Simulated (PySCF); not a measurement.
System: C$_{5}$H$_{8}$F$_{3}$PS.

| atom | x (Å) | y (Å) | z (Å) |
| --- | --- | --- | --- |
| C | 2.7599 | -1.0440 | -0.1186 |
| S | 1.2666 | -0.3617 | 0.6455 |
| C | 0.5143 | 0.3400 | -0.8686 |
| P | -1.1898 | 1.0497 | -0.6569 |
| C | -0.8862 | 2.1603 | 0.7796 |
| C | -1.9528 | -0.3346 | 0.2921 |
| F | -2.5707 | -0.0116 | 1.4414 |
| C | -2.0622 | -1.5752 | -0.1678 |
| F | -2.6654 | -2.5985 | 0.4173 |
| F | -1.5096 | -1.9510 | -1.3182 |
| H | 3.3285 | -1.5152 | 0.6764 |
| H | 2.4808 | -1.7817 | -0.8663 |
| H | 3.3398 | -0.2410 | -0.5660 |
| H | 1.1550 | 1.1474 | -1.2335 |
| H | 0.4756 | -0.4466 | -1.6243 |
| H | -0.3929 | 1.6256 | 1.5897 |
| H | -0.2614 | 2.9857 | 0.4425 |
| H | -1.8383 | 2.5590 | 1.1242 |

Geometry: GFN2-xTB.

The calculation used PySCF 2.14.0, PBE0/pcSseg-1, SCF density, gas phase, non-relativistic.

What can the converged electron density and electron localisation function tell about the bonding?

Answer. C–F (1.32 Å): the density is about 2.4 e/Å³ at the midpoint; the ELF peaks at about 0.85 between the atoms: a polar covalent bond.
C–C (1.33 Å): ρ at the midpoint is about 2.3 e/Å³; the ELF peaks at about 0.90 between the atoms: a short, multiple covalent bond.
C–P (1.84 Å): the density is about 1.1 e/Å³ at the midpoint; the ELF peaks at about 0.95 between the atoms (localised, covalent bonding).

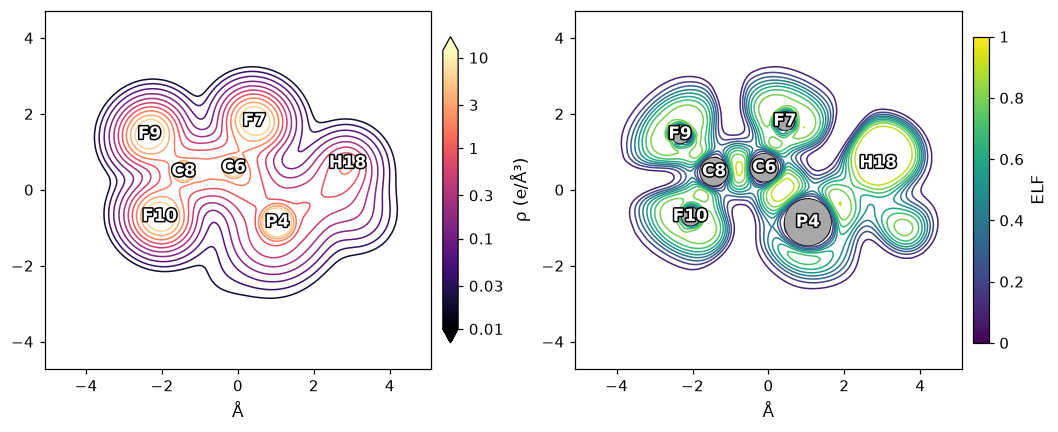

Computed electron density and electron localisation function on the plane of atoms F9, C8 and F10, in this order. Grey discs cover the atomic cores in the ELF map. 

The PBE0/pcSseg-1 NMR shielding run behind this (18 atoms in its input) took 56 s on one thread of Arm Neoverse V1, with a peak memory of 1.1 GiB. The host was shared, so the time is rough.
